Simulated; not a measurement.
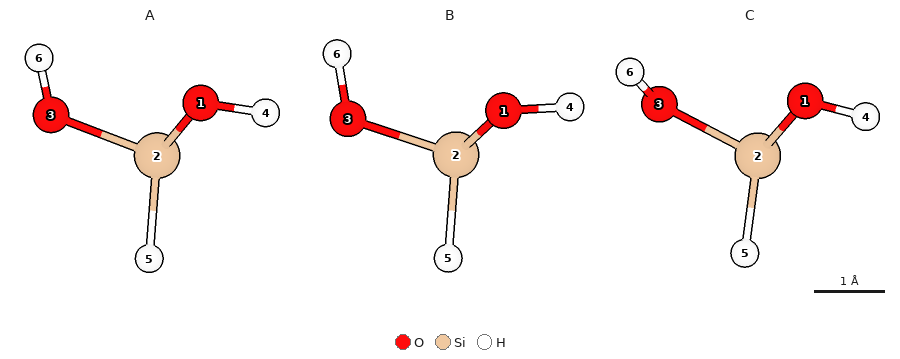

3 geometries from one relaxation of SiH3O2 (multiplicity 2), in shuffled order. The picture is a ball-and-stick view, seen at a tilt.

Computed with an electronic-structure code, UKS PBE0-D4/def2-TZVP. Set-up: force threshold 0.005 eV/Å; at most 200 steps.

Q: Order the frames from highest to lowest energy.

A: C, A, B. They are steps 0, 8, 18, at +7.71 kJ/mol, +2.21 kJ/mol relative to the last. After 14 accepted moves (18 points after the start) the energy has fallen by 7.71 kJ/mol. The largest force component goes from 0.78 to 0.0038 eV/Å. The line search rejected the trial steps at points 4, 6, 10, 15 of the run, counted from 0. H6 moves most after the best rigid fit: 0.42 Å. Largest moves by element: H 0.42 Å, O 0.39 Å, Si 0.10 Å. Among the contacts that change: Si2–H5 1.459 → 1.496 Å, Si2–O3 1.618 → 1.641 Å, O1–H4 0.950 → 0.959 Å, O1–Si2 1.646 → 1.652 Å. Among the angles between lasting bonds that change: O3–Si2–H5 111.5° → 104.2°, Si2–O1–H4 121.0° → 117.1°, O1–Si2–H5 109.3° → 112.0°. Among other motions, groups turn about Si2–O3 by about 75°, O1–Si2 by about 20°.

The PBE0-D4/def2-TZVP relaxation behind this (6 atoms in its input) took 39 s on 2 threads of Intel Xeon Platinum 8375C. The command was `dft run in.yaml --threads 2 --pin off --events-out ev --progress --plain --max-ram 4352MiB`. The host was shared with other jobs. The program was a development build.
